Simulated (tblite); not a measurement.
# Run report: CH₁₀F₂OS₄Si₅, geometry relaxation (part 1 of 2)

The run: geometry relaxation of CH₁₀F₂OS₄Si₅, SMILES CO[Si@@H]1S[Si@H](F)S[Si@H]([SiH3])S[Si@H](F)S1. Method and program: GFN2-xTB geometry optimisation, gas phase (tblite 0.8.0).

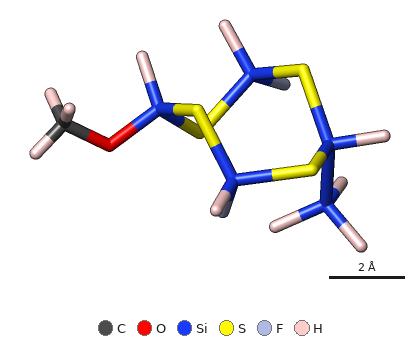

*The starting structure (stick view, seen at a tilt).*

Bond lengths as drawn: C–H 1.09 to 1.11 Å, C–O 1.43 Å, F–Si 1.60 Å, H–Si 1.47 to 1.50 Å, O–Si 1.66 Å, Si–Si 2.31 Å and S–Si 2.10 to 2.14 Å.

Summary:

| quantity | value |
| --- | --- |
| outcome | converged |
| total energy | −1164.1514 eV |
| hardware | 1 CPU thread, shared host |
| wall time | 19 s |
| peak memory | 1.6 GiB |

Input:
```
{"job": {"xc": "GFN2-xTB", "basis": "xTB", "kind": "relax"}, "charge": 0, "multiplicity": 1}
C      4.288000     0.215500    -0.455200
O      2.913600     0.084100    -0.838900
Si     1.804700    -0.251100     0.350600
S      1.140600     1.604100     1.114800
Si    -0.164300     2.261600    -0.393300
F     -0.303700     1.263800    -1.635200
S     -2.091700     2.574100     0.440700
Si    -2.763700     0.544100     0.583700
Si    -3.298600    -0.496100    -1.405600
S     -1.741900    -0.414900     2.183400
Si    -0.736800    -2.026000     1.245600
F     -1.858700    -3.089400     0.825200
S      0.328500    -1.503900    -0.482000
H      4.863700     0.435600    -1.359100
H      4.416000     1.059500     0.246600
H      4.665700    -0.708700    -0.008200
H      2.468800    -0.988800     1.437500
H      0.330400     3.561300    -0.897500
H     -4.113400     0.723600     1.191800
H     -2.147800    -0.584600    -2.332100
H     -4.372400     0.277000    -2.107500
H     -3.821700    -1.862200    -1.157600
H      0.189900    -2.651800     2.230900
```

The first line tells a small driver script what to run in tblite; the rest is the geometry in Å.

Run as:
```bash
OMP_NUM_THREADS=1 python <driver script> task.json out
```

Output:
```
step      E/eV     max force
  0   -1163.57118    1.835
  1   -1163.76487    0.969
  2   -1163.83962    0.535
  3   -1163.85700    0.515
  4   -1163.89808    0.358
  5   -1163.91870    0.376
  6   -1163.94983    0.390
  7   -1163.96872    0.317
  8   -1163.98331    0.233
  9   -1163.99127    0.229
 10   -1163.99916    0.228
 11   -1164.00771    0.205
 12   -1164.01650    0.290
 13   -1164.02504    0.275
 14   -1164.03355    0.236
 15   -1164.04214    0.242
 16   -1164.04976    0.184
 17   -1164.05595    0.199
 18   -1164.06076    0.143
 19   -1164.06430    0.152
 20   -1164.06770    0.148
 21   -1164.07182    0.137
 22   -1164.07617    0.142
 23   -1164.08002    0.129
 24   -1164.08319    0.122
 25   -1164.08574    0.117
 26   -1164.08778    0.096
 27   -1164.08951    0.089
 28   -1164.09116    0.104
 29   -1164.09299    0.104
 30   -1164.09512    0.096
 31   -1164.09726    0.089
 32   -1164.09901    0.088
 33   -1164.10039    0.077
 34   -1164.10148    0.063
 35   -1164.10244    0.078
 36   -1164.10340    0.079
 37   -1164.10433    0.063
 38   -1164.10526    0.073
 39   -1164.10638    0.081
 40   -1164.10776    0.089
 41   -1164.10908    0.094
 42   -1164.11028    0.092
 43   -1164.11118    0.081
 44   -1164.11235    0.073
 45   -1164.11314    0.067
 46   -1164.11442    0.079
 47   -1164.11534    0.084
 48   -1164.11620    0.075
 49   -1164.11694    0.059
 50   -1164.11767    0.060
 51   -1164.11820    0.041
 52   -1164.11853    0.034
 53   -1164.11853    0.034
 54   -1164.11867    0.030
 55   -1164.11927    0.044
 56   -1164.11945    0.046
 57   -1164.12002    0.049
 58   -1164.12036    0.051
 59   -1164.12077    0.042
 60   -1164.12114    0.048
 61   -1164.12154    0.048
 62   -1164.12191    0.049
 63   -1164.12232    0.046
 64   -1164.12284    0.059
 65   -1164.12340    0.052
 66   -1164.12386    0.046
 67   -1164.12419    0.043
 68   -1164.12450    0.050
 69   -1164.12488    0.053
 70   -1164.12531    0.057
 71   -1164.12581    0.065
 72   -1164.12638    0.057
 73   -1164.12704    0.085
 74   -1164.12770    0.079
 75   -1164.12823    0.066
 76   -1164.12863    0.068
 77   -1164.12901    0.051
 78   -1164.12951    0.062
 79   -1164.13010    0.054
 80   -1164.13072    0.065
 81   -1164.13137    0.059
 82   -1164.13207    0.069
 83   -1164.13277    0.074
 84   -1164.13332    0.048
 85   -1164.13376    0.037
 86   -1164.13421    0.054
 87   -1164.13478    0.071
 88   -1164.13543    0.057
 89   -1164.13603    0.054
 90   -1164.13655    0.050
 91   -1164.13709    0.056
 92   -1164.13765    0.060
 93   -1164.13810    0.044
 94   -1164.13838    0.034
 95   -1164.13861    0.035
 96   -1164.13892    0.057
 97   -1164.13932    0.067
 98   -1164.13978    0.055
 99   -1164.14022    0.058
100   -1164.14060    0.044
101   -1164.14093    0.063
102   -1164.14121    0.057
103   -1164.14145    0.033
104   -1164.14165    0.037
105   -1164.14198    0.042
106   -1164.14234    0.042
107   -1164.14272    0.041
108   -1164.14305    0.042
109   -1164.14336    0.038
110   -1164.14368    0.044
111   -1164.14400    0.048
112   -1164.14431    0.039
113   -1164.14457    0.040
114   -1164.14479    0.035
115   -1164.14500    0.032
116   -1164.14524    0.045
117   -1164.14546    0.047
118   -1164.14581    0.047
119   -1164.14611    0.040
120   -1164.14633    0.031
121   -1164.14646    0.025
122   -1164.14659    0.025
123   -1164.14672    0.029
124   -1164.14683    0.019
125   -1164.14690    0.020
126   -1164.14698    0.021
127   -1164.14709    0.030
128   -1164.14721    0.031
129   -1164.14730    0.022
130   -1164.14736    0.017
131   -1164.14741    0.017
132   -1164.14746    0.024
133   -1164.14754    0.025
134   -1164.14762    0.029
135   -1164.14772    0.025
136   -1164.14782    0.025
137   -1164.14790    0.020
138   -1164.14796    0.021
139   -1164.14802    0.022
140   -1164.14810    0.026
141   -1164.14822    0.038
142   -1164.14838    0.040
143   -1164.14855    0.028
144   -1164.14870    0.028
145   -1164.14883    0.029
146   -1164.14895    0.041
147   -1164.14908    0.035
148   -1164.14916    0.016
149   -1164.14921    0.016
150   -1164.14924    0.015
151   -1164.14929    0.020
152   -1164.14935    0.026
153   -1164.14943    0.024
154   -1164.14950    0.017
155   -1164.14954    0.015
156   -1164.14958    0.015
157   -1164.14964    0.019
158   -1164.14971    0.020
159   -1164.14978    0.019
160   -1164.14985    0.022
161   -1164.14993    0.022
162   -1164.15002    0.026
163   -1164.15010    0.020
164   -1164.15017    0.016
165   -1164.15022    0.017
166   -1164.15028    0.022
167   -1164.15036    0.027
168   -1164.15045    0.025
169   -1164.15054    0.020
170   -1164.15061    0.018
171   -1164.15065    0.015
172   -1164.15068    0.013
173   -1164.15072    0.012
174   -1164.15076    0.016
175   -1164.15081    0.018
176   -1164.15086    0.019
177   -1164.15090    0.014
178   -1164.15093    0.010
179   -1164.15096    0.012
180   -1164.15098    0.009
181   -1164.15100    0.009
182   -1164.15102    0.009
183   -1164.15103    0.010
184   -1164.15105    0.012
185   -1164.15106    0.010
186   -1164.15108    0.006
187   -1164.15109    0.007
188   -1164.15109    0.007
189   -1164.15110    0.007
190   -1164.15111    0.008
191   -1164.15112    0.009
192   -1164.15113    0.009
193   -1164.15114    0.007
194   -1164.15115    0.008
195   -1164.15116    0.008
196   -1164.15117    0.006
197   -1164.15118    0.007
198   -1164.15120    0.008
199   -1164.15121    0.010
200   -1164.15123    0.009
201   -1164.15124    0.008
202   -1164.15125    0.008
203   -1164.15126    0.007
204   -1164.15127    0.007
205   -1164.15128    0.006
206   -1164.15128    0.009
207   -1164.15129    0.007
208   -1164.15130    0.006
209   -1164.15130    0.006
210   -1164.15131    0.006
211   -1164.15132    0.008
212   -1164.15132    0.008
213   -1164.15133    0.006
214   -1164.15133    0.006
215   -1164.15134    0.005
216   -1164.15134    0.006
217   -1164.15135    0.006
218   -1164.15135    0.006
219   -1164.15136    0.006
220   -1164.15136    0.005
221   -1164.15137    0.005
222   -1164.15137    0.004
```

Trajectory as extended XYZ (Å, eV, eV/Å), 12 frames, from step=0 to step=222:
```
23
Properties=species:S:1:pos:R:3:forces:R:3 step=0 energy=-1163.57118
C     4.2880    0.2155   -0.4552   -0.3080   0.3750  -0.3190
O     2.9136    0.0841   -0.8389    0.0110  -0.4370   1.2460
Si    1.8047   -0.2511    0.3506    1.7260  -0.1920  -0.5930
S     1.1406    1.6041    1.1148    0.3230   0.0540   0.7420
Si   -0.1643    2.2616   -0.3933   -0.1550   1.4650  -0.4630
F    -0.3037    1.2638   -1.6352    0.0370  -0.0310  -0.1380
S    -2.0917    2.5741    0.4407    0.0500   0.3530  -0.1340
Si   -2.7637    0.5441    0.5837   -1.5970  -0.0220  -0.2190
Si   -3.2986   -0.4961   -1.4056   -0.0330  -0.2760  -0.8220
S    -1.7419   -0.4149    2.1834    0.4120  -0.3440   0.6290
Si   -0.7368   -2.0260    1.2456    0.3170  -0.5250   1.2640
F    -1.8587   -3.0894    0.8252    0.1100   0.0120  -0.1220
S     0.3285   -1.5039   -0.4820    0.0170  -0.2530  -0.9840
H     4.8637    0.4356   -1.3591   -0.1950  -0.0730   0.0610
H     4.4160    1.0595    0.2466   -0.1360  -0.4210  -0.2000
H     4.6657   -0.7087   -0.0082   -0.1670   0.1880  -0.0270
H     2.4688   -0.9888    1.4375   -0.2810   0.2890  -0.1370
H     0.3304    3.5613   -0.8975   -0.2440  -0.7030   0.1550
H    -4.1134    0.7236    1.1918    0.5240   0.1620   0.0590
H    -2.1478   -0.5846   -2.3321   -0.2700  -0.0310   0.1530
H    -4.3724    0.2770   -2.1075    0.3740  -0.2300   0.3310
H    -3.8217   -1.8622   -1.1576    0.1320   0.3460  -0.0040
H     0.1899   -2.6518    2.2309   -0.6450   0.2950  -0.4770
23
Properties=species:S:1:pos:R:3:forces:R:3 step=20 energy=-1164.06770
C     4.3161    0.2045   -0.5248   -0.0080   0.0030   0.0160
O     2.9909   -0.1905   -0.7381   -0.0880  -0.0080   0.0060
Si    1.8747   -0.3178    0.4089   -0.0420  -0.0290   0.0350
S     1.1505    1.5834    1.1281    0.0550  -0.0470  -0.0470
Si   -0.1997    2.3657   -0.3465    0.1090  -0.0070   0.0130
F    -0.2358    1.3558   -1.5993    0.0020   0.0130  -0.0470
S    -2.1959    2.6097    0.3150   -0.0400  -0.0420   0.0330
Si   -2.9813    0.5748    0.5954   -0.0670  -0.0880  -0.0990
Si   -3.2955   -0.5450   -1.4516    0.0200   0.0220   0.0130
S    -1.7634   -0.4436    2.1221   -0.0120   0.0260   0.0270
Si   -0.7200   -2.0478    1.2281    0.0160   0.0050  -0.0230
F    -1.7814   -3.1187    0.6769   -0.0230  -0.0030  -0.0050
S     0.4340   -1.5869   -0.5109   -0.0080  -0.0010   0.0050
H     4.7629    0.4484   -1.4852   -0.0260   0.0200  -0.0680
H     4.3584    1.0670    0.1370    0.0310   0.1100   0.0120
H     4.8646   -0.6159   -0.0652    0.0870  -0.0410   0.0180
H     2.3596   -0.9226    1.6352    0.0110   0.0120   0.0540
H     0.3063    3.6221   -0.8281   -0.0030   0.0160  -0.0140
H    -4.0855    0.9385    1.4825    0.0260  -0.0150  -0.0800
H    -2.1170   -0.6201   -2.3201   -0.0100   0.0430   0.1000
H    -4.3246    0.2404   -2.1488    0.0100  -0.0710   0.0380
H    -3.7752   -1.9111   -1.2095   -0.0160   0.1160   0.0320
H     0.0527   -2.6633    2.2773   -0.0260  -0.0360  -0.0200
23
Properties=species:S:1:pos:R:3:forces:R:3 step=40 energy=-1164.10776
C     4.3166    0.2385   -0.5708   -0.0300   0.0530   0.0130
O     3.0408   -0.3315   -0.6251   -0.0730  -0.0370   0.0360
Si    1.9037   -0.3695    0.5045   -0.0540   0.0160   0.0100
S     1.2430    1.6044    1.0887    0.0600  -0.0650   0.0130
Si   -0.1418    2.3674   -0.3587    0.0010  -0.0100   0.0110
F    -0.1426    1.4131   -1.6553   -0.0130  -0.0210   0.0020
S    -2.1455    2.5715    0.3247    0.0080  -0.0090  -0.0080
Si   -2.9979    0.5689    0.5938    0.0060  -0.0020  -0.0150
Si   -3.3052   -0.5467   -1.4310    0.0260   0.0040   0.0240
S    -1.8010   -0.4663    2.1252    0.0040   0.0050   0.0300
Si   -0.7737   -2.0787    1.2165   -0.0280   0.0000   0.0260
F    -1.8553   -3.0902    0.5954   -0.0190  -0.0040  -0.0060
S     0.4561   -1.6046   -0.4594    0.0510   0.0330  -0.0170
H     4.6202    0.4638   -1.5915    0.0500  -0.0110  -0.0140
H     4.3154    1.1525    0.0225   -0.0370   0.0650   0.0080
H     5.0134   -0.4680   -0.1192    0.0270  -0.0320  -0.0310
H     2.3118   -0.9239    1.7850   -0.0020   0.0270  -0.0420
H     0.3184    3.6579   -0.7955    0.0010   0.0070   0.0020
H    -4.1268    0.9511    1.4354    0.0450   0.0060   0.0000
H    -2.0751   -0.5935   -2.2132    0.0550  -0.0250  -0.0530
H    -4.3224    0.1841   -2.1886   -0.0300   0.0280   0.0040
H    -3.7937   -1.8966   -1.1623   -0.0210  -0.0300  -0.0010
H    -0.0630   -2.7768    2.2575   -0.0240   0.0000   0.0060
23
Properties=species:S:1:pos:R:3:forces:R:3 step=60 energy=-1164.12114
C     4.2711    0.2823   -0.5890   -0.0050  -0.0060  -0.0060
O     3.0324   -0.3694   -0.6018   -0.0040  -0.0080  -0.0180
Si    1.8991   -0.3919    0.5312    0.0040   0.0060  -0.0050
S     1.3070    1.6061    1.0866   -0.0070   0.0110   0.0430
Si   -0.0954    2.3602   -0.3487    0.0010  -0.0100   0.0040
F    -0.1066    1.3889   -1.6330   -0.0100   0.0010  -0.0070
S    -2.0985    2.5632    0.3355    0.0080  -0.0220  -0.0110
Si   -2.9546    0.5589    0.5845    0.0360   0.0130   0.0080
Si   -3.2760   -0.5612   -1.4367    0.0000  -0.0130  -0.0460
S    -1.7861   -0.4640    2.1502   -0.0130   0.0310   0.0030
Si   -0.8040   -2.0959    1.2326   -0.0080   0.0020  -0.0120
F    -1.9153   -3.0505    0.5736   -0.0140  -0.0200   0.0040
S     0.4445   -1.6148   -0.4304    0.0190  -0.0180   0.0020
H     4.5562    0.4798   -1.6218   -0.0060   0.0050  -0.0020
H     4.2172    1.2211   -0.0350   -0.0200  -0.0100  -0.0050
H     5.0151   -0.3673   -0.1248    0.0060   0.0280   0.0130
H     2.3097   -0.9369    1.8133   -0.0090   0.0000  -0.0140
H     0.3614    3.6500   -0.7932    0.0000  -0.0150   0.0000
H    -4.0907    0.9555    1.4070    0.0040   0.0020   0.0190
H    -2.0611   -0.6483   -2.2461   -0.0060   0.0000   0.0130
H    -4.2886    0.2073   -2.1708    0.0200  -0.0120   0.0150
H    -3.8039   -1.9000   -1.1695   -0.0010   0.0360  -0.0050
H    -0.1375   -2.8460    2.2650    0.0050  -0.0020   0.0070
```

Hardware used: one thread of Intel Xeon Platinum 8488C. The machine was shared with other jobs.
